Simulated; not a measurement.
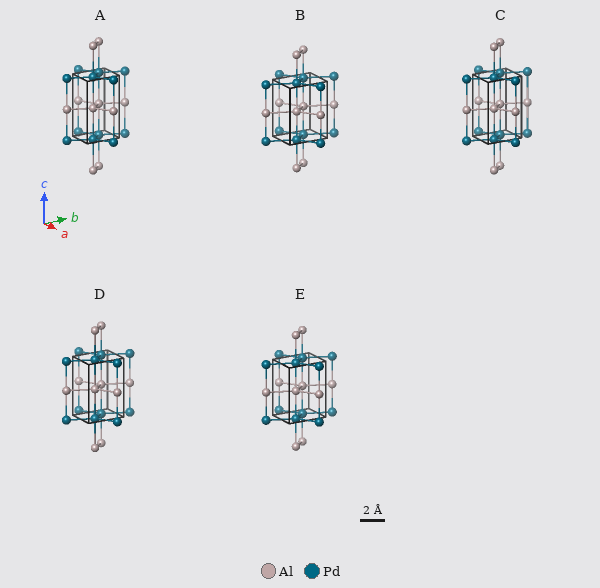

5 geometries from one relaxation of solid AlPd (a generated structure, set up in P6/mmm) (coarse preliminary run), in shuffled order. Style: ball-and-stick. Shown: the cell of the calculation, slightly off an axis.

Computed with DFT PBE, scalar-relativistic, plane waves, PAW. Set-up: plane-wave cutoff 420 eV; k-point mesh 6 × 6 × 4; occupations gaussian; smearing width 0.1 eV; no spin polarisation; cell and atoms relaxed; force threshold 0.04 eV/Å; at most 70 steps.

> Put them in the order of the run, from the start to the converged end.

A, C, D, E, B. They are steps 0, 1, 2, 3, 9, at +707 meV per atom, +334 meV per atom, +119 meV per atom, +36.8 meV per atom relative to the last. Over 7 accepted moves (9 points after the start) the energy falls by 707 meV per atom. All forces vanish by symmetry, so only the cell relaxes. The pressure goes from 27.80 to 0.08 GPa. At 2 points the geometry stayed and the basis and grid were re-selected for the new cell (energy shift of 18.7 meV per atom at most each time). The atoms keep their places relative to the cell (all moves are under 0.005 Å). The drawn cell changes as follows: a = b 3.979 → 4.673 Å (+17.4 %), c 5.273 → 4.796 Å (−9.0 %); the volume changes by +25.4 %. Among the contacts that change: Al–Al 2.298 → 2.698 Å, Pd–Pd 2.298 → 2.698 Å, Al–Pd 2.637 → 2.398 Å. The space group stays P6/mmm (No. 191). Cost: 14 s on 1 thread of Intel(R) Xeon(R) 6975P-C (Granite Rapids), with other jobs on the host, peak memory 0.42 GiB.
